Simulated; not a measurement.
# CH₃FSSeSi: two torsions, part 2 of 2

A grid of calculations on CH3FSSeSi, SMILES F[SiH]([SeH])C=S, to see where the energy is lowest and how it rises around there.

RKS CAM-B3LYP-D4/def2-SVP.

### Step 4. Grid point (−100°, 60°)

input.yaml

```yaml
crystal:
  periodic: [false, false, false]
  atoms:
    - { symbol: F, position_ang: [-1.342579, 1.117058, 1.339542] }
    - { symbol: Si, position_ang: [-0.097201, 0.610492, 0.435698] }
    - { symbol: Se, position_ang: [1.089867, -0.765805, 1.799729] }
    - { symbol: C, position_ang: [-0.74066, -0.377134, -1.021029] }
    - { symbol: S, position_ang: [-1.724001, -1.636568, -0.783656] }
    - { symbol: H, position_ang: [0.668897, 1.778813, -0.043691] }
    - { symbol: H, position_ang: [-0.05174, -0.896712, 2.717256] }
    - { symbol: H, position_ang: [-0.494246, -0.05232, -2.045945] }
basis:
  gaussian: { orbitals: def2-SVP }
hamiltonian:
  xc: { name: CAM-B3LYP }
  dispersion: d4
output:
  forces: true
```

Run with:

```
dft run input.yaml --threads 1 --pin off --max-ram 2560MiB --backend cpu --events-out ev --progress --plain --runs-dir out
```

The log of the run:

```text
Warning: RAYON_NUM_THREADS=1 ignored (pool sized by the plan → 1); use --threads N
Engine: dft, aarch64-unknown-linux-gnu
Functional definition: CAM-B3LYP
  parameter alpha = 0.19
  parameter beta = 0.46
  parameter omega = 0.33/bohr
  parameter ac = 0.81
  exchange = (1 - alpha - beta)*b88_x + beta*b88_x_sr(omega) + alpha*exact_x + beta*exact_x_lr(omega)
  correlation = (1 - ac)*vwn5_c + ac*lyp_c
1062 factors; integrals over basis functions are off by at most 1.2e-3 eV
332 factors; integrals over basis functions are off by at most 6.3e-6 eV
mean field evaluation 1: about -87849.8131 eV, gradient 3.5e1 eV
mean field evaluation 2: about -87848.9151 eV, gradient 4.3e1 eV
mean field evaluation 4: about -87852.1774 eV, gradient 1.3e0 eV
mean field evaluation 8: about -87852.2284 eV, gradient 4.6e-2 eV
mean field evaluation 16: about -87852.2284 eV, gradient 3.0e-5 eV
mean field -87852.22837366 eV, -3228.5098443527 hartree, gradient 2.1e-5 eV, S^2 0.000000; 0 other end points of the search recorded, 0 dependent functions left out
the calculation of the forces begins
reference -87852.22848667 eV, -3228.5098485058 hartree; 41, 41 occupied and 70, 70 virtual orbitals, 1062 factors
Total energy: -87852.45758647 eV, -3228.5182677683 hartree
Atom 0 at    -1.342579     1.117058     1.339542 Å, force    -0.060323     0.093008    -0.180856 eV/Å
Atom 1 at    -0.097201     0.610492     0.435698 Å, force     0.043664    -0.237693     0.324131 eV/Å
Atom 2 at     1.089867    -0.765805     1.799729 Å, force     0.224061     0.071883     0.105394 eV/Å
Atom 3 at    -0.740660    -0.377134    -1.021029 Å, force    -0.396911     0.028266    -0.054628 eV/Å
Atom 4 at    -1.724001    -1.636568    -0.783656 Å, force     0.067713     0.037569    -0.102975 eV/Å
Atom 5 at     0.668897     1.778813    -0.043691 Å, force     0.083561     0.071204     0.045992 eV/Å
Atom 6 at    -0.051740    -0.896712     2.717256 Å, force    -0.003063     0.012511    -0.102737 eV/Å
Atom 7 at    -0.494246    -0.052320    -2.045945 Å, force     0.041297    -0.076749    -0.034320 eV/Å
Dipole moment:     0.152110     0.138476    -0.235084 e Å
```

It took 7.7 s on 1 thread of Arm Neoverse V1, shared host; peak memory 0.29 GiB.

That is 13.1 kJ/mol from the zero.

### Step 5. The run at (60°, −100°)

input.yaml

```yaml
crystal:
  periodic: [false, false, false]
  atoms:
    - { symbol: F, position_ang: [-1.342579, 1.117058, 1.339542] }
    - { symbol: Si, position_ang: [-0.097201, 0.610492, 0.435698] }
    - { symbol: Se, position_ang: [1.089867, -0.765805, 1.799729] }
    - { symbol: C, position_ang: [-0.74066, -0.377134, -1.021029] }
    - { symbol: S, position_ang: [0.016921, -0.318105, -2.446535] }
    - { symbol: H, position_ang: [0.668897, 1.778813, -0.043691] }
    - { symbol: H, position_ang: [2.033568, -1.080662, 0.716882] }
    - { symbol: H, position_ang: [-1.603621, -1.049479, -0.879867] }
basis:
  gaussian: { orbitals: def2-SVP }
hamiltonian:
  xc: { name: CAM-B3LYP }
  dispersion: d4
output:
  forces: true
```

Run with:

```
dft run input.yaml --threads 1 --pin off --max-ram 2560MiB --backend cpu --events-out ev --progress --plain --runs-dir out
```

The log of the run:

```text
Warning: RAYON_NUM_THREADS=1 ignored (pool sized by the plan → 1); use --threads N
[... 8 set-up lines as earlier in the session ...]
1062 factors; integrals over basis functions are off by at most 1.0e-3 eV
332 factors; integrals over basis functions are off by at most 6.5e-6 eV
mean field evaluation 1: about -87849.9106 eV, gradient 3.5e1 eV
mean field evaluation 2: about -87848.8967 eV, gradient 4.4e1 eV
mean field evaluation 4: about -87852.3212 eV, gradient 1.3e0 eV
mean field evaluation 8: about -87852.3703 eV, gradient 4.5e-2 eV
mean field evaluation 16: about -87852.3703 eV, gradient 1.2e-4 eV
mean field -87852.37031685 eV, -3228.5150606690 hartree, gradient 3.9e-5 eV, S^2 0.000000; 0 other end points of the search recorded, 0 dependent functions left out
the calculation of the forces begins
reference -87852.37042960 eV, -3228.5150648125 hartree; 41, 41 occupied and 70, 70 virtual orbitals, 1062 factors
Total energy: -87852.59160997 eV, -3228.5231930412 hartree
Atom 0 at    -1.342579     1.117058     1.339542 Å, force     0.009189     0.005651     0.008774 eV/Å
Atom 1 at    -0.097201     0.610492     0.435698 Å, force    -0.016661     0.000060     0.003558 eV/Å
Atom 2 at     1.089867    -0.765805     1.799729 Å, force    -0.004339    -0.017532    -0.004437 eV/Å
Atom 3 at    -0.740660    -0.377134    -1.021029 Å, force     0.021349     0.014444    -0.003058 eV/Å
Atom 4 at     0.016921    -0.318105    -2.446535 Å, force    -0.001424    -0.017720    -0.009436 eV/Å
Atom 5 at     0.668897     1.778813    -0.043691 Å, force    -0.015784     0.000092    -0.004883 eV/Å
Atom 6 at     2.033568    -1.080662     0.716882 Å, force     0.007894     0.005813     0.005166 eV/Å
Atom 7 at    -1.603621    -1.049479    -0.879867 Å, force    -0.000224     0.009191     0.004316 eV/Å
Dipole moment:     0.085337    -0.085325    -0.102587 e Å
```

Run time: 7.7 s. Hardware: 1 thread of Arm Neoverse V1, shared host; peak memory 0.29 GiB.

Energy on the map's scale: 0.15 kJ/mol.

### Step 6. The run at (100°, −60°)

input.yaml

```yaml
crystal:
  periodic: [false, false, false]
  atoms:
    - { symbol: F, position_ang: [-1.342579, 1.117058, 1.339542] }
    - { symbol: Si, position_ang: [-0.097201, 0.610492, 0.435698] }
    - { symbol: Se, position_ang: [1.089867, -0.765805, 1.799729] }
    - { symbol: C, position_ang: [-0.74066, -0.377134, -1.021029] }
    - { symbol: S, position_ang: [0.286478, -1.125837, -2.01798] }
    - { symbol: H, position_ang: [0.668897, 1.778813, -0.043691] }
    - { symbol: H, position_ang: [2.359941, -0.284061, 1.236616] }
    - { symbol: H, position_ang: [-1.828969, -0.496512, -1.155226] }
basis:
  gaussian: { orbitals: def2-SVP }
hamiltonian:
  xc: { name: CAM-B3LYP }
  dispersion: d4
output:
  forces: true
```

Run with:

```
dft run input.yaml --threads 1 --pin off --max-ram 2560MiB --backend cpu --events-out ev --progress --plain --runs-dir out
```

The log of the run:

```text
Warning: RAYON_NUM_THREADS=1 ignored (pool sized by the plan → 1); use --threads N
[... 8 set-up lines as earlier in the session ...]
1063 factors; integrals over basis functions are off by at most 1.0e-3 eV
333 factors; integrals over basis functions are off by at most 6.3e-6 eV
mean field evaluation 1: about -87849.8546 eV, gradient 3.5e1 eV
mean field evaluation 2: about -87848.8454 eV, gradient 4.4e1 eV
mean field evaluation 4: about -87852.2458 eV, gradient 1.4e0 eV
mean field evaluation 8: about -87852.2979 eV, gradient 4.2e-2 eV
mean field evaluation 16: about -87852.2980 eV, gradient 6.0e-5 eV
mean field -87852.29795550 eV, -3228.5124014383 hartree, gradient 6.0e-5 eV, S^2 0.000000; 0 other end points of the search recorded, 0 dependent functions left out
the calculation of the forces begins
reference -87852.29806791 eV, -3228.5124055692 hartree; 41, 41 occupied and 70, 70 virtual orbitals, 1063 factors
Total energy: -87852.52427833 eV, -3228.5207186490 hartree
Atom 0 at    -1.342579     1.117058     1.339542 Å, force    -0.145707     0.057378    -0.151898 eV/Å
Atom 1 at    -0.097201     0.610492     0.435698 Å, force     0.119722    -0.147281     0.203658 eV/Å
Atom 2 at     1.089867    -0.765805     1.799729 Å, force     0.155036     0.166057    -0.012710 eV/Å
Atom 3 at    -0.740660    -0.377134    -1.021029 Å, force    -0.138336    -0.198659    -0.026813 eV/Å
Atom 4 at     0.286478    -1.125837    -2.017980 Å, force    -0.065273     0.147921    -0.004292 eV/Å
Atom 5 at     0.668897     1.778813    -0.043691 Å, force     0.090221     0.011911     0.043579 eV/Å
Atom 6 at     2.359941    -0.284061     1.236616 Å, force    -0.001013    -0.071313     0.025877 eV/Å
Atom 7 at    -1.828969    -0.496512    -1.155226 Å, force    -0.014651     0.033986    -0.077401 eV/Å
Dipole moment:     0.071528     0.113015    -0.149049 e Å
```

Wall time 7.4 s (1 thread of Arm Neoverse V1, shared host); peak memory 0.29 GiB.

That is 6.6 kJ/mol from the zero.

### Step 7. The map

81 points were computed. Energies in kJ/mol, from the relaxed molecule at the same level:

```tsv
dihedral Se3–Si2–C4–S5 (°) ↓, dihedral C4–Si2–Se3–H7 (°) →	−180	−140	−100	−60	−20	20	60	100	140
140	6.0	9.1	9.9	6.7	7.7	9.6	9.3	10.2	8.1
100	6.0	10.1	10.1	4.7	6.4	9.9	9.6	9.6	7.1
60	6.5	12.1	13.1	5.5	6.2	12.1	12.4	11.4	7.3
20	4.2	13.3	16.9	10.9	7.1	14.0	15.5	15.7	7.5
−20	2.9	6.7	14.0	12.5	10.8	7.2	10.5	14.3	10.9
−60	2.6	3.6	5.8	5.4	6.4	4.4	2.3	6.6	6.4
−100	1.4	2.7	2.4	0.6	2.9	3.3	0.2	1.9	2.8
−140	2.8	5.6	5.6	2.6	4.7	6.1	4.2	4.3	3.7
−180	5.7	8.9	10.2	7.2	8.4	10.1	9.2	9.8	7.8
```

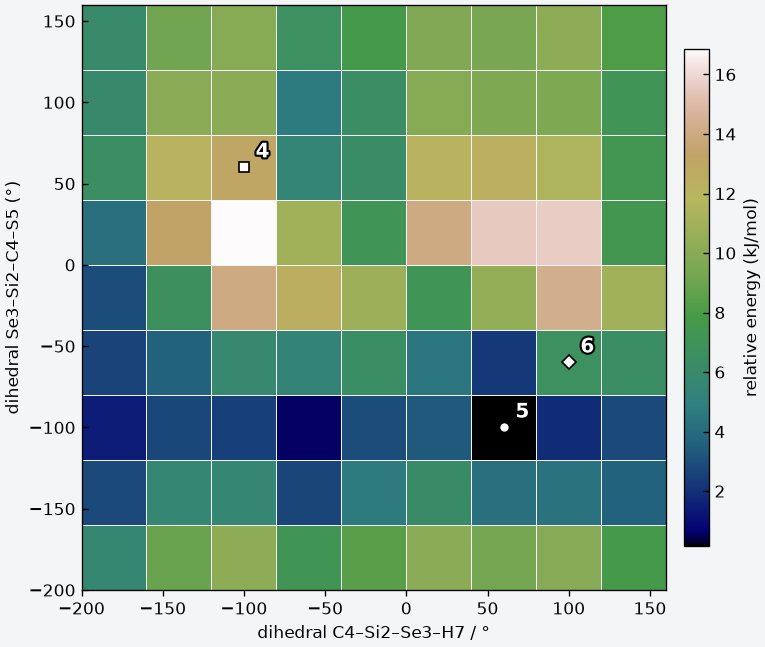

The map; numbers mark the steps of this session that print a point's run. In the figure: one coloured cell a grid point.

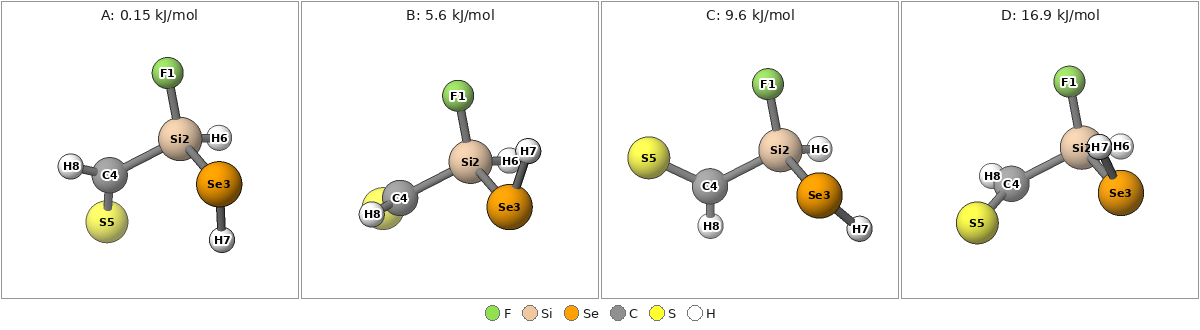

Structures on the grid, at one scale: A at (60°, −100°); B at (−140°, −140°); C at (100°, 100°); D at (−100°, 20°).

The dipole moment (D) at each point:

| dihedral Se3–Si2–C4–S5 (°) ↓, dihedral C4–Si2–Se3–H7 (°) → | −180 | −140 | −100 | −60 | −20 | 20 | 60 | 100 | 140 |
| --- | --- | --- | --- | --- | --- | --- | --- | --- | --- |
| 140 | 1.94 | 1.55 | 1.41 | 1.66 | 2.04 | 2.36 | 2.56 | 2.60 | 2.35 |
| 100 | 2.16 | 1.73 | 1.58 | 1.80 | 2.16 | 2.50 | 2.74 | 2.85 | 2.63 |
| 60 | 2.09 | 1.66 | 1.50 | 1.74 | 2.09 | 2.36 | 2.57 | 2.68 | 2.52 |
| 20 | 1.86 | 1.49 | 1.33 | 1.56 | 2.11 | 2.16 | 2.19 | 2.27 | 2.16 |
| −20 | 1.47 | 1.28 | 1.11 | 1.18 | 1.55 | 1.93 | 1.70 | 1.70 | 1.63 |
| −60 | 0.83 | 0.84 | 0.83 | 0.80 | 0.93 | 1.05 | 0.98 | 0.96 | 0.94 |
| −100 | 0.28 | 0.44 | 0.68 | 0.73 | 0.88 | 0.92 | 0.76 | 0.66 | 0.54 |
| −140 | 0.76 | 0.51 | 0.73 | 1.01 | 1.27 | 1.44 | 1.43 | 1.34 | 1.13 |
| −180 | 1.42 | 1.05 | 1.03 | 1.36 | 1.71 | 1.97 | 2.08 | 2.04 | 1.80 |

### Step 8. What came out

What follows sums up all 2 parts.

```
               quantity                                                                     value
           lowest point                                                 (60°, −100°), 0.15 kJ/mol
 highest computed point                                (−100°, 20°), 16.7 kJ/mol above the lowest
      dipole moment (D)  0.28 at (−180°, −100°) to 2.85 at (100°, 100°); 0.76 at the lowest point
time for the whole task                                           13 min on 1 thread, shared host
```

What this shows: The lowest computed point is at (60°, −100°), 0.15 kJ/mol from the relaxed molecule at the same level. The highest computed point, (−100°, 20°), lies 16.7 kJ/mol above the lowest.
